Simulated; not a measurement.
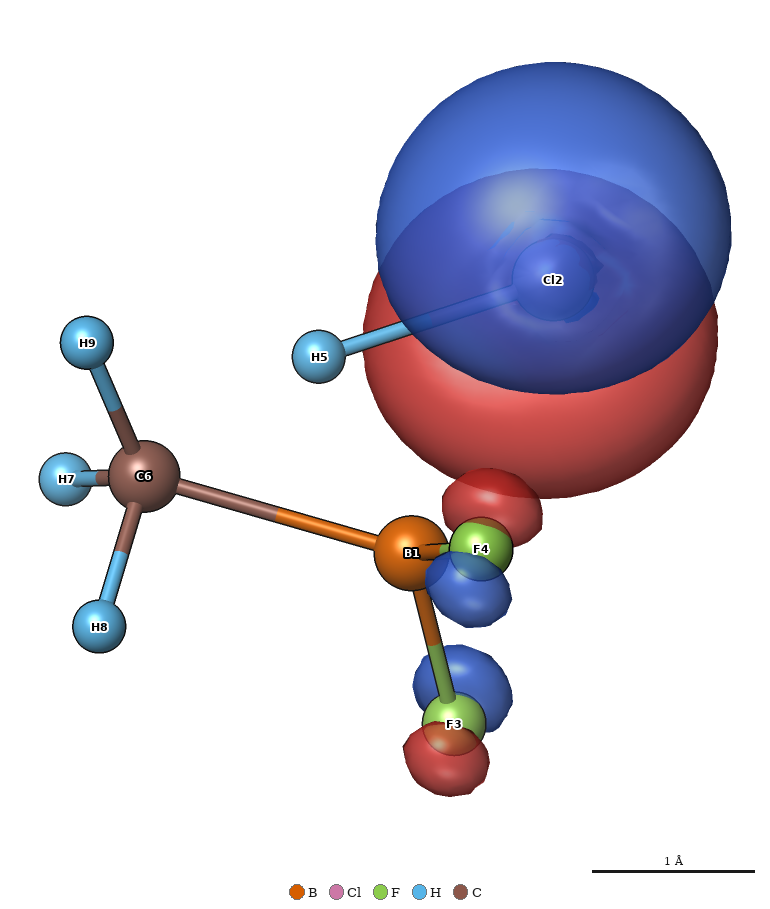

CH$_{3}$BF$_{2}$···HCl. The HOMO at ±0.15 Å⁻³ᐟ² (red and blue are the two phases), seen at a tilt.

A transition-state structure; geometry: PBE0-D4/def2-TZVP.

Method: RKS PBE0-D4/def2-TZVPP.

Input

```
crystal:
  periodic: [false, false, false]
  atoms:
    - {symbol: B, position_ang: [-0.694497, -0.150571, -0.493468]}
    - {symbol: Cl, position_ang: [-0.202795, -2.208562, -0.184803]}
    - {symbol: F, position_ang: [-0.547214, 0.079106, -1.794850]}
    - {symbol: F, position_ang: [-1.875950, 0.044701, 0.084260]}
    - {symbol: H, position_ang: [0.382552, -0.819386, 0.253252]}
    - {symbol: C, position_ang: [0.584424, 0.549664, 0.423899]}
    - {symbol: H, position_ang: [1.601638, 0.494223, 0.036850]}
    - {symbol: H, position_ang: [0.195588, 1.540896, 0.164288]}
    - {symbol: H, position_ang: [0.556454, 0.469928, 1.510573]}
basis:
  gaussian: {orbitals: def2-TZVPP}
hamiltonian: {xc: pbe0, dispersion: d4}
output: {orbitals: {seedname: orbitals}}
```

Run with:

```sh
dft run in.yaml --threads 4 --pin off --events-out ev --progress --plain --max-ram 9574MiB
```

**What is the character of this orbital?**

Its weight (Hirshfeld) is mainly on Cl2 (about 90 %); largely a lone pair of Cl2. Its energy is −9.22 eV.

The PBE0-D4/def2-TZVPP run behind this (9 atoms in its input) needed 6 s of wall time on 4 threads of Intel Xeon at 2.5 GHz. The host was shared, and the program was a development build.
